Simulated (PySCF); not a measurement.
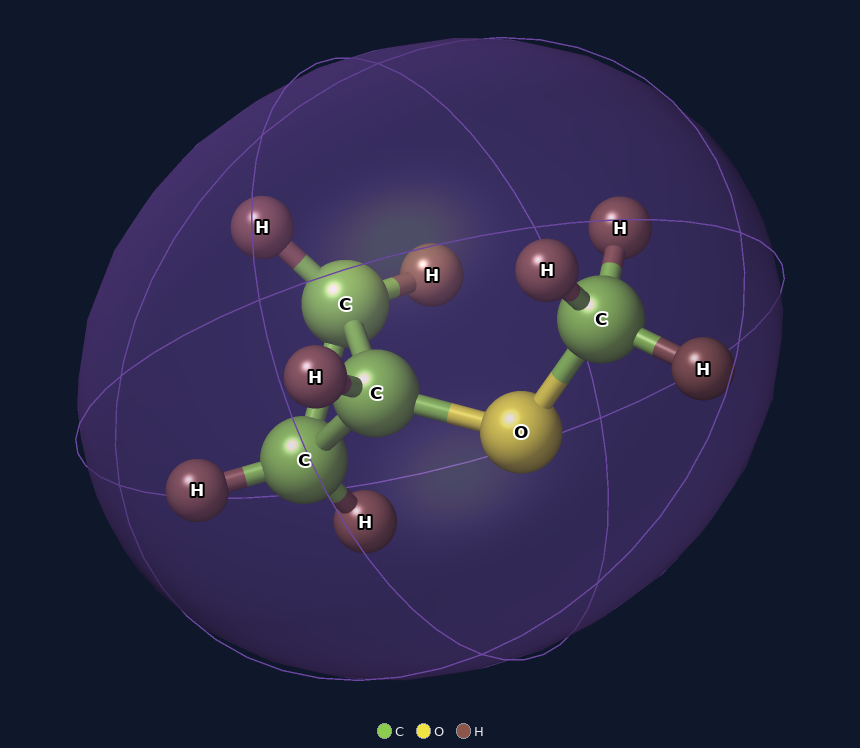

The ellipsoid shows the static dipole polarisability: its half-axes are proportional to the principal values. Geometry: a frame of a GFN2-xTB molecular-dynamics simulation, not a minimum. Method: PBE0/def2-SVPD (PySCF 2.14.0).

Question: How large and how anisotropic is the polarisability?

Answer: Principal values 46.3, 49.7, 60.0 bohr³; mean 52.0 bohr³ (7.71 Å³); anisotropy 12.3 bohr³, so the longest axis is 1.29 times the shortest.

The TDDFT PBE0/def2-SVPD run behind this (13 atoms in its input) needed 13 s (wall time) on one thread of Arm Neoverse V1, with a peak memory of 0.72 GiB. The host was shared, so the time is rough.
